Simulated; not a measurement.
## Nudged elastic band, with input and output: SiH4ClF

System: SiH4ClF.
Method: UKS B3LYP/STO-3G.

It belongs to a series of runs on one base structure; here: band between the two ends. Figures and captions count atoms from 1; the log counts them from 0 in places.

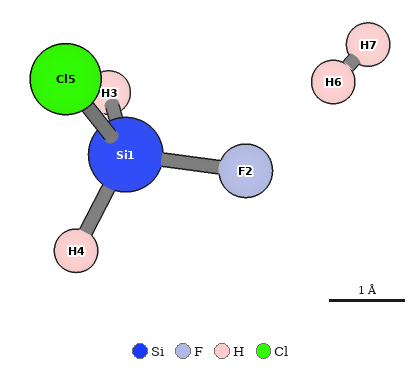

*The input geometry (ball-and-stick view, seen at a tilt; atoms are numbered from 1 in the order of the input).*

Bond lengths as drawn: Cl–Si 2.11 Å, F–Si 1.64 Å, H–H 0.74 Å and H–Si 1.45 Å.

Input:
```yaml
crystal:
  periodic: [false, false, false]
  atoms:
    - { symbol: Si, position_ang: [-0.607311, -0.710529, -0.062298] }
    - { symbol: F, position_ang: [0.450265, 0.07397, 0.912646] }
    - { symbol: H, position_ang: [-0.1249, -0.72544, -1.429812] }
    - { symbol: H, position_ang: [-0.859251, -2.044514, 0.448693] }
    - { symbol: Cl, position_ang: [-2.441, 0.342236, -0.040652] }
    - { symbol: H, position_ang: [1.562506, 1.286476, 0.237556] }
    - { symbol: H, position_ang: [2.019792, 1.778, -0.066134] }
magnetization:
  spin_polarized: true
basis:
  gaussian: { orbitals: STO-3G }
hamiltonian:
  xc: b3lyp
neb:
  order_check: false
  images: 5
  f_tol: 0.03
  max_iterations: 60
  final_atoms:
    - { symbol: Si, position_ang: [0.0441893, -0.39272934, -0.5112] }
    - { symbol: F, position_ang: [0.69198812, 0.51594205, 1.34512006] }
    - { symbol: H, position_ang: [-0.52508043, -0.90576523, -1.74164475] }
    - { symbol: H, position_ang: [0.14755992, -1.55167415, 0.34931147] }
    - { symbol: Cl, position_ang: [-1.56557887, 0.97951539, -0.03002603] }
    - { symbol: H, position_ang: [-0.07859514, 1.12606027, 1.50804241] }
    - { symbol: H, position_ang: [1.28561811, 0.22885, -0.91960416] }
  initial_path:
    images:
      - { positions_ang: [[-0.607311, -0.710529, -0.062298], [0.450265, 0.07397, 0.912646], [-0.1249, -0.72544, -1.429812], [-0.859251, -2.044514, 0.448693], [-2.441, 0.342236, -0.040652], [1.562506, 1.286476, 0.237556], [2.019792, 1.778, -0.066134]] }
      - { positions_ang: [[-0.49439068, -0.60682459, -0.12853413], [0.50767487, 0.11171181, 1.08548339], [-0.10222097, -0.71876358, -1.50987014], [-0.70841155, -1.92105647, 0.44002649], [-2.26646945, 0.46302255, -0.04156397], [1.39342925, 1.15402828, 0.34033846], [1.67048952, 1.518081, -0.18588111]] }
      - { positions_ang: [[-0.38147036, -0.50312019, -0.19477025], [0.56508475, 0.14945362, 1.25832077], [-0.07954195, -0.71208715, -1.58992828], [-0.55757209, -1.79759895, 0.43135998], [-2.09193889, 0.5838091, -0.04247594], [1.2243525, 1.02158057, 0.44312092], [1.32118705, 1.25816199, -0.30562821]] }
      - { positions_ang: [[-0.26855004, -0.39941578, -0.26100638], [0.62249462, 0.18719543, 1.43115816], [-0.05686292, -0.70541073, -1.66998642], [-0.40673264, -1.67414142, 0.42269347], [-1.91740834, 0.70459566, -0.0433879], [1.05527574, 0.88913285, 0.54590338], [0.97188457, 0.99824299, -0.42537532]] }
      - { positions_ang: [[-0.16430359, -0.39718697, -0.34440425], [0.64565912, 0.29677764, 1.40247879], [-0.21293542, -0.77219556, -1.69387253], [-0.22196845, -1.633319, 0.39823281], [-1.80013185, 0.79623557, -0.03893395], [0.67731878, 0.96810866, 0.86661639], [1.07646242, 0.74177866, -0.59011827]] }
      - { positions_ang: [[-0.06005715, -0.39495815, -0.42780213], [0.66882362, 0.40635985, 1.37379943], [-0.36900793, -0.83898039, -1.71775864], [-0.03720427, -1.59249657, 0.37377214], [-1.68285536, 0.88787548, -0.03447999], [0.29936182, 1.04708447, 1.1873294], [1.18104026, 0.48531433, -0.75486121]] }
      - { positions_ang: [[0.0441893, -0.39272934, -0.5112], [0.69198812, 0.51594205, 1.34512006], [-0.52508043, -0.90576523, -1.74164475], [0.14755992, -1.55167415, 0.34931147], [-1.56557887, 0.97951539, -0.03002603], [-0.07859514, 1.12606027, 1.50804241], [1.28561811, 0.22885, -0.91960416]] }
```

Machine: 1 thread of Intel Xeon (Sapphire Rapids), 64 GiB of memory available, shared host.

Run as:
```bash
dft run input.yaml --threads 1 --pin off --max-ram 2048MiB --backend cpu --events-out ev --progress --plain --runs-dir out
```

What the program printed:
```
Engine: dft, x86_64-unknown-linux-gnu
Functional definition: B3LYP
  parameter a0 = 0.2
  parameter ax = 0.72
  parameter ac = 0.81
  exchange = (1 - a0 - ax)*slater_x + ax*b88_x + a0*exact_x
  correlation = (1 - ac)*vwn_rpa_c + ac*lyp_c
347 factors; integrals over basis functions are off by at most 1.1e-5 eV
mean field evaluation 1: about -22913.3261 eV, gradient 1.7e1 eV
mean field evaluation 2: about -22913.7462 eV, gradient 1.7e1 eV
mean field evaluation 4: about -22915.7404 eV, gradient 3.4e-1 eV
mean field evaluation 8: about -22915.7274 eV, gradient 1.0e-3 eV
mean field -22915.72737964 eV, -842.1374483638 hartree, gradient 6.8e-6 eV, S^2 0.000000; 0 other end points of the search recorded, 0 dependent functions left out
the calculation of the forces begins
reference -22915.72754918 eV, -842.1374545944 hartree; 22, 22 occupied and 5, 5 virtual orbitals, 347 factors
359 factors; integrals over basis functions are off by at most 1.2e-5 eV
mean field evaluation 16: about -22914.7261 eV, gradient 2.4e-1 eV
mean field -22914.72509629 eV, -842.1006151300 hartree, gradient 1.3e-5 eV, S^2 0.000000; 0 other end points of the search recorded, 0 dependent functions left out
[... from here on the field's lines of each further geometry are left out, up to the last ...]
NEB iter   1: max|band force component| = 2.259e1 eV/Å  barrier→ = 3.8990 eV  barrier← = 2.8967 eV  Δτ_max = 0.2000 Å  (145 SCF iters)
NEB iter   2: max|band force component| = 1.700e0 eV/Å  barrier→ = 2.8279 eV  barrier← = 1.8256 eV  Δτ_max = 0.1952 Å  (120 SCF iters)
NEB iter   3: max|band force component| = 2.129e0 eV/Å  barrier→ = 2.8747 eV  barrier← = 1.8725 eV  Δτ_max = 0.0995 Å  (118 SCF iters)
NEB iter   4: max|band force component| = 1.119e0 eV/Å  barrier→ = 2.6554 eV  barrier← = 1.6531 eV  Δτ_max = 0.0986 Å  (110 SCF iters)
NEB iter   5: max|band force component| = 1.342e0 eV/Å  barrier→ = 2.6131 eV  barrier← = 1.6109 eV  Δτ_max = 0.0503 Å  (110 SCF iters)
NEB iter   6: max|band force component| = 7.031e-1 eV/Å  barrier→ = 2.4515 eV  barrier← = 1.4492 eV  Δτ_max = 0.0992 Å  (107 SCF iters)
NEB iter   7: max|band force component| = 1.124e0 eV/Å  barrier→ = 2.2662 eV  barrier← = 1.2639 eV  Δτ_max = 0.0500 Å  (105 SCF iters)
NEB iter   8: max|band force component| = 9.465e-1 eV/Å  barrier→ = 2.1699 eV  barrier← = 1.1676 eV  CI = image 3  Δτ_max = 0.0988 Å  (102 SCF iters)
NEB iter   9: max|band force component| = 1.045e0 eV/Å  barrier→ = 2.4018 eV  barrier← = 1.3995 eV  CI = image 3  Δτ_max = 0.1902 Å  (106 SCF iters)
NEB iter  10: max|band force component| = 1.761e0 eV/Å  barrier→ = 2.6911 eV  barrier← = 1.6888 eV  CI = image 3  Δτ_max = 0.0991 Å  (113 SCF iters)
NEB iter  11: max|band force component| = 1.119e0 eV/Å  barrier→ = 2.5839 eV  barrier← = 1.5816 eV  CI = image 3  Δτ_max = 0.1990 Å  (103 SCF iters)
NEB iter  12: max|band force component| = 6.703e-1 eV/Å  barrier→ = 2.5412 eV  barrier← = 1.5389 eV  CI = image 3  Δτ_max = 0.1973 Å  (114 SCF iters)
NEB iter  13: max|band force component| = 9.560e-1 eV/Å  barrier→ = 2.4751 eV  barrier← = 1.4728 eV  CI = image 3  Δτ_max = 0.0994 Å  (108 SCF iters)
NEB iter  14: max|band force component| = 9.487e-1 eV/Å  barrier→ = 2.4244 eV  barrier← = 1.4222 eV  CI = image 3  Δτ_max = 0.1938 Å  (112 SCF iters)
NEB iter  15: max|band force component| = 8.884e-1 eV/Å  barrier→ = 2.4990 eV  barrier← = 1.4967 eV  CI = image 3  Δτ_max = 0.1937 Å  (107 SCF iters)
NEB iter  16: max|band force component| = 1.141e0 eV/Å  barrier→ = 2.4863 eV  barrier← = 1.4840 eV  CI = image 3  Δτ_max = 0.0997 Å  (111 SCF iters)
NEB iter  17: max|band force component| = 2.555e-1 eV/Å  barrier→ = 2.4629 eV  barrier← = 1.4606 eV  CI = image 3  Δτ_max = 0.1988 Å  (105 SCF iters)
NEB iter  18: max|band force component| = 1.065e-1 eV/Å  barrier→ = 2.4612 eV  barrier← = 1.4589 eV  CI = image 3  Δτ_max = 0.1966 Å  (100 SCF iters)
NEB iter  19: max|band force component| = 1.970e-1 eV/Å  barrier→ = 2.4609 eV  barrier← = 1.4586 eV  CI = image 3  Δτ_max = 0.1000 Å  (102 SCF iters)
NEB iter  20: max|band force component| = 9.523e-2 eV/Å  barrier→ = 2.4608 eV  barrier← = 1.4586 eV  CI = image 3  Δτ_max = 0.1015 Å  (99 SCF iters)
NEB iter  21: max|band force component| = 8.044e-2 eV/Å  barrier→ = 2.4608 eV  barrier← = 1.4585 eV  CI = image 3  Δτ_max = 0.1019 Å  (97 SCF iters)
NEB iter  22: max|band force component| = 4.853e-2 eV/Å  barrier→ = 2.4608 eV  barrier← = 1.4585 eV  CI = image 3  Δτ_max = 0.1021 Å  (91 SCF iters)
NEB iter  23: max|band force component| = 5.568e-2 eV/Å  barrier→ = 2.4608 eV  barrier← = 1.4585 eV  CI = image 3  Δτ_max = 0.1021 Å  (91 SCF iters)
NEB iter  24: max|band force component| = 6.457e-2 eV/Å  barrier→ = 2.4608 eV  barrier← = 1.4585 eV  CI = image 3  Δτ_max = 0.2000 Å  (90 SCF iters)
NEB iter  25: max|band force component| = 7.862e-2 eV/Å  barrier→ = 2.4608 eV  barrier← = 1.4585 eV  CI = image 3  Δτ_max = 0.2000 Å  (86 SCF iters)
NEB iter  26: max|band force component| = 9.369e-2 eV/Å  barrier→ = 2.4608 eV  barrier← = 1.4585 eV  CI = image 3  Δτ_max = 0.1013 Å  (88 SCF iters)
NEB iter  27: max|band force component| = 5.686e-2 eV/Å  barrier→ = 2.4608 eV  barrier← = 1.4585 eV  CI = image 3  Δτ_max = 0.2000 Å  (86 SCF iters)
NEB iter  28: max|band force component| = 5.356e-2 eV/Å  barrier→ = 2.4608 eV  barrier← = 1.4585 eV  CI = image 3  Δτ_max = 0.1974 Å  (85 SCF iters)
NEB iter  29: max|band force component| = 7.664e-2 eV/Å  barrier→ = 2.4608 eV  barrier← = 1.4585 eV  CI = image 3  Δτ_max = 0.0994 Å  (85 SCF iters)
NEB iter  30: max|band force component| = 5.472e-2 eV/Å  barrier→ = 2.4608 eV  barrier← = 1.4585 eV  CI = image 3  Δτ_max = 0.0997 Å  (83 SCF iters)
NEB iter  31: max|band force component| = 4.298e-2 eV/Å  barrier→ = 2.4608 eV  barrier← = 1.4585 eV  CI = image 3  Δτ_max = 0.0984 Å  (84 SCF iters)
NEB iter  32: max|band force component| = 1.180e-1 eV/Å  barrier→ = 2.4608 eV  barrier← = 1.4585 eV  CI = image 3  Δτ_max = 0.0495 Å  (83 SCF iters)
NEB iter  33: max|band force component| = 6.764e-2 eV/Å  barrier→ = 2.4608 eV  barrier← = 1.4585 eV  CI = image 3  Δτ_max = 0.0355 Å  (85 SCF iters)
NEB iter  34: max|band force component| = 5.864e-2 eV/Å  barrier→ = 2.4608 eV  barrier← = 1.4585 eV  CI = image 3  Δτ_max = 0.0501 Å  (83 SCF iters)
the calculation of the forces begins
reference -22914.51808683 eV, -842.0930076730 hartree; 22, 22 occupied and 5, 5 virtual orbitals, 350 factors
355 factors; integrals over basis functions are off by at most 3.4e-5 eV
mean field evaluation 1120: about -22913.2666 eV, gradient 1.8e-5 eV
mean field -22913.26656740 eV, -842.0470151820 hartree, gradient 1.1e-5 eV, S^2 0.000000; 1 other end points of the search recorded, 0 dependent functions left out
the calculation of the forces begins
reference -22913.26672024 eV, -842.0470207988 hartree; 22, 22 occupied and 5, 5 virtual orbitals, 355 factors
NEB iter  35: max|band force component| = 1.977e-2 eV/Å  barrier→ = 2.4608 eV  barrier← = 1.4585 eV  CI = image 3  Δτ_max = 0.0000 Å  (190 SCF iters)
```

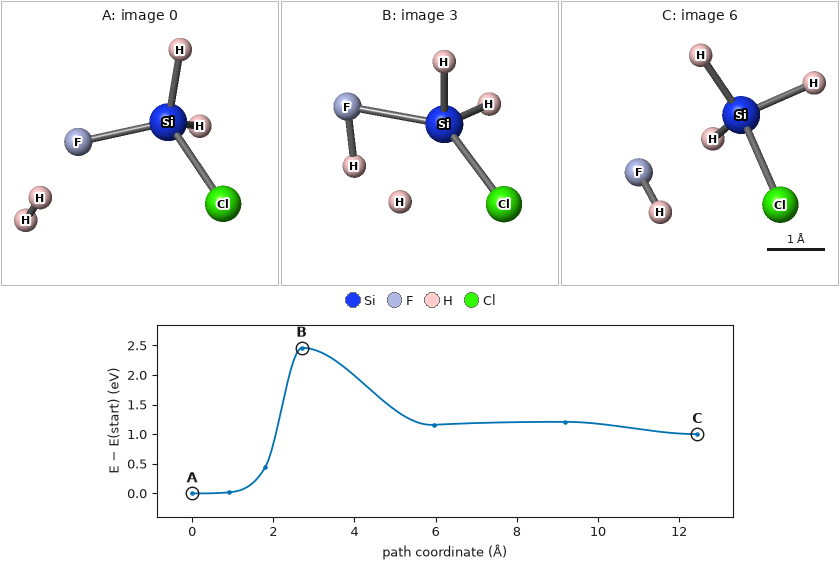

*Images of the last band (counted from 0; ball-and-stick, seen at a tilt) above the energy along the path; the line is a cubic interpolation that uses the forces.*

The highest image is number 3, 2.461 eV above the start and 1.459 eV above the end (the climbing image); the end lies 1.002 eV above the start. The path is 12.45 Å long. The band converged in 35 iterations.

```
Total energy: -22913.26672024 eV, -842.0470207988 hartree
Atom 0 at    -0.249955    -0.335221    -0.123369 Å, force    -0.000020    -0.000118     0.000022 eV/Å
Atom 1 at     1.168826    -0.184590     0.983645 Å, force     0.000168    -0.000540     0.000639 eV/Å
Atom 2 at     0.255844    -0.754759    -1.412902 Å, force    -0.000039     0.000080    -0.000053 eV/Å
Atom 3 at    -0.720959    -1.505783     0.593409 Å, force     0.000091    -0.000037    -0.000016 eV/Å
Atom 4 at    -2.122445     0.666048    -0.384825 Å, force     0.000106     0.000127    -0.000027 eV/Å
Atom 5 at     1.164741     0.849278     0.511928 Å, force    -0.000433     0.000464    -0.000784 eV/Å
Atom 6 at     0.504049     1.265227    -0.167888 Å, force     0.000127     0.000023     0.000218 eV/Å
Dipole moment:     0.646855    -0.220869     0.158909 e Å
this run last wrote the band of iteration 35 to [file]
```

The last band as extended XYZ (Å, eV, eV/Å):
```
7
Properties=species:S:1:pos:R:3:forces:R:3 image=0 energy=-22915.72738
Si   -0.6073   -0.7105   -0.0623    0.0263   0.0077   0.0119
F     0.4503    0.0740    0.9126   -0.0287  -0.0174  -0.0253
H    -0.1249   -0.7254   -1.4298   -0.0064  -0.0005   0.0156
H    -0.8593   -2.0445    0.4487    0.0000   0.0226  -0.0063
Cl   -2.4410    0.3422   -0.0407    0.0102  -0.0094   0.0028
H     1.5625    1.2865    0.2376    0.0126   0.0137  -0.0095
H     2.0198    1.7780   -0.0661   -0.0141  -0.0167   0.0108
7
Properties=species:S:1:pos:R:3:forces:R:3 image=1 energy=-22915.70999
Si   -0.4893   -0.7762   -0.0555   -0.0119  -0.0125  -0.0013
F     0.7048   -0.1943    0.9030   -0.0184   0.0116  -0.0059
H    -0.0043   -0.9588   -1.4093   -0.0122  -0.0133  -0.0012
H    -1.0284   -1.9956    0.5118   -0.0040  -0.0186  -0.0023
Cl   -2.0501    0.6473   -0.1213   -0.0138  -0.0152   0.0045
H     1.3314    1.3258    0.2498    0.0105   0.0193  -0.0028
H     1.5359    1.9521   -0.0785    0.0497   0.0287   0.0090
7
Properties=species:S:1:pos:R:3:forces:R:3 image=2 energy=-22915.28684
Si   -0.3219   -0.6435   -0.0385   -0.0896  -0.4733   0.1214
F     0.9135   -0.2794    0.9965   -0.3893  -0.0881   0.0393
H     0.2025   -0.8148   -1.3793   -0.0181  -0.0740   0.0522
H    -0.9189   -1.8069    0.5455   -0.2343  -0.4884  -0.0894
Cl   -1.9151    0.7458   -0.2264    0.2830   0.0180   0.2019
H     1.1545    1.1507    0.2920   -0.0646   0.5068  -0.3059
H     0.8855    1.6483   -0.1897    0.5129   0.5990  -0.0195
7
Properties=species:S:1:pos:R:3:forces:R:3 image=3 energy=-22913.26657
Si   -0.2500   -0.3352   -0.1234    0.0000  -0.0001   0.0000
F     1.1688   -0.1846    0.9836    0.0002  -0.0005   0.0006
H     0.2558   -0.7548   -1.4129    0.0000   0.0001  -0.0001
H    -0.7210   -1.5058    0.5934    0.0001   0.0000   0.0000
Cl   -2.1224    0.6660   -0.3848    0.0001   0.0001   0.0000
H     1.1647    0.8493    0.5119   -0.0004   0.0005  -0.0008
H     0.5040    1.2652   -0.1679    0.0001   0.0000   0.0002
7
Properties=species:S:1:pos:R:3:forces:R:3 image=4 energy=-22914.56843
Si   -0.6260    0.1110   -0.4205    0.0310  -0.0065   0.0245
F     1.7664    0.3040    1.0385   -0.0461   0.0153  -0.0009
H     0.5305   -0.5420   -0.9856   -0.0071  -0.0478  -0.0061
H    -0.8152   -0.1494    0.9874    0.0020  -0.0674  -0.0073
Cl   -2.3017   -0.7246   -1.4117    0.0151   0.0583   0.0240
H     2.0761   -0.5298    1.4853   -0.0492   0.0721  -0.0502
H    -0.6300    1.5309   -0.6935    0.0543  -0.0240   0.0160
7
Properties=species:S:1:pos:R:3:forces:R:3 image=5 energy=-22914.51791
Si   -0.5090   -0.4416   -0.8010   -0.0084  -0.0142  -0.0052
F     1.6357    0.6656    1.7121   -0.0007   0.0013  -0.0043
H    -0.0063   -1.1856   -1.9340    0.0048   0.0038   0.0036
H    -0.6367   -1.2937    0.3593    0.0017   0.0007  -0.0010
Cl   -2.4385    0.2525   -1.2989    0.0056   0.0064   0.0005
H     1.6333    1.2956    2.4817    0.0009   0.0009  -0.0025
H     0.3216    0.7074   -0.5191   -0.0040   0.0012   0.0090
7
Properties=species:S:1:pos:R:3:forces:R:3 image=6 energy=-22914.72510
Si    0.0442   -0.3927   -0.5112    0.0060  -0.0040  -0.0002
F     0.6920    0.5159    1.3451   -0.0075   0.0062   0.0009
H    -0.5251   -0.9058   -1.7416   -0.0014   0.0009   0.0001
H     0.1476   -1.5517    0.3493   -0.0002   0.0035  -0.0006
Cl   -1.5656    0.9795   -0.0300   -0.0028   0.0015  -0.0005
H    -0.0786    1.1261    1.5080    0.0084  -0.0075  -0.0020
H     1.2856    0.2288   -0.9196   -0.0025  -0.0006   0.0023
```

Key numbers:

```csv
quantity,value
outcome,converged
"highest image above the start",2.461 eV
"highest image above the end",1.458 eV
wall time,3.3 min
peak memory,0.13 GiB
```

Remarks:

Whether the highest image is a saddle point, and of what order, was not checked.
